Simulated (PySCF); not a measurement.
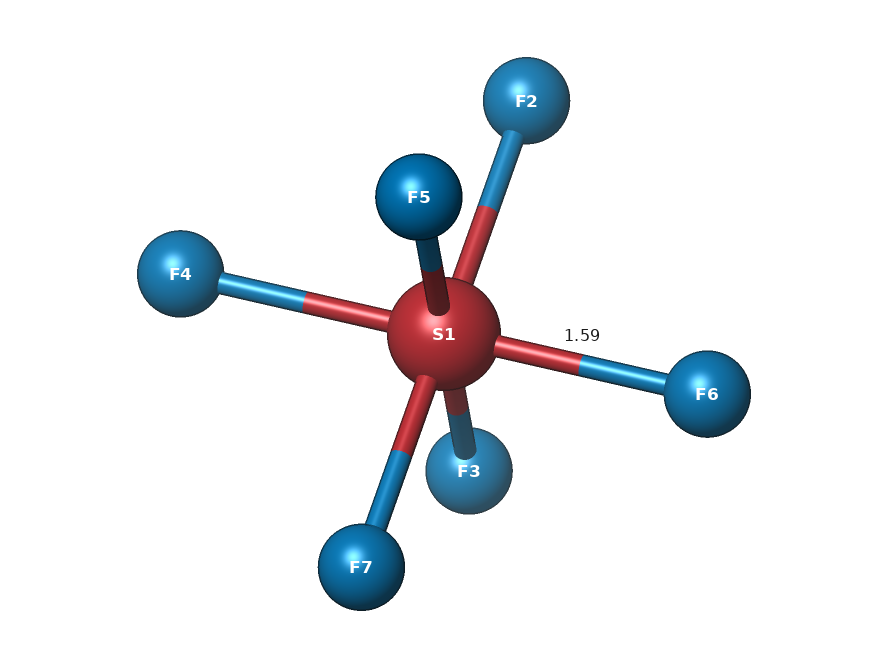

Bond lengths are marked in Å; every bond is drawn as one stick. Computed geometry: B3LYP/def2-SVP optimisation.

> Assign a bond order to each marked bond.

S1–F6 single.

> Give the structure as SMILES.

FS(F)(F)(F)(F)F

The calculation behind this (7 atoms in its input) took 13 s on 4 threads (processor not recorded).
